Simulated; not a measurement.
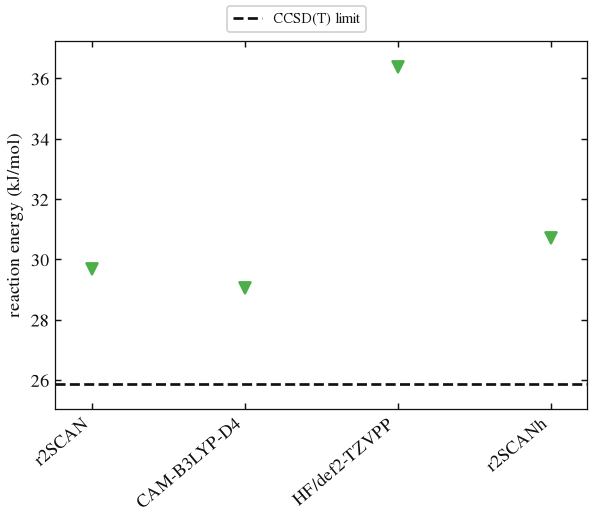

Electronic reaction energy of CH₃BrOSi (Br[SiH]1CO1) + BBrF₂ (FB(F)Br) → CH₃FOSi (F[SiH]1CO1) + BBr₂F (FB(Br)Br) (SMILES in brackets) at several levels (functionals in def2-TZVPP unless a basis is named), isolated molecules at PBE0-D4 triple-zeta geometries, minima by their frequencies, no zero-point or thermal terms. The line is frozen-core CCSD(T) at the basis limit (MP2 extrapolated from triple and quadruple zeta, plus CCSD(T) less MP2 in a smaller set). No dispersion term is added to r2SCAN and r2SCANh.

### Which level comes closest to the line (CCSD(T) limit), and which misses most?

Closest CAM-B3LYP-D4 (29.0 kJ/mol), against 25.9 kJ/mol; farthest HF/def2-TZVPP (36.4 kJ/mol).

### Give the values.

| level | kJ/mol | less CCSD(T) limit |
| --- | --- | --- |
| r2SCAN | 29.7 | 3.8 |
| CAM-B3LYP-D4 | 29.0 | 3.2 |
| HF/def2-TZVPP | 36.4 | 10.5 |
| r2SCANh | 30.7 | 4.8 |
| CCSD(T) limit | 25.9 | 0.0 |

Known limits of this run: no scalar relativity up to krypton; outer-core shells are correlated without core-valence functions, which makes the correlated values less sure.
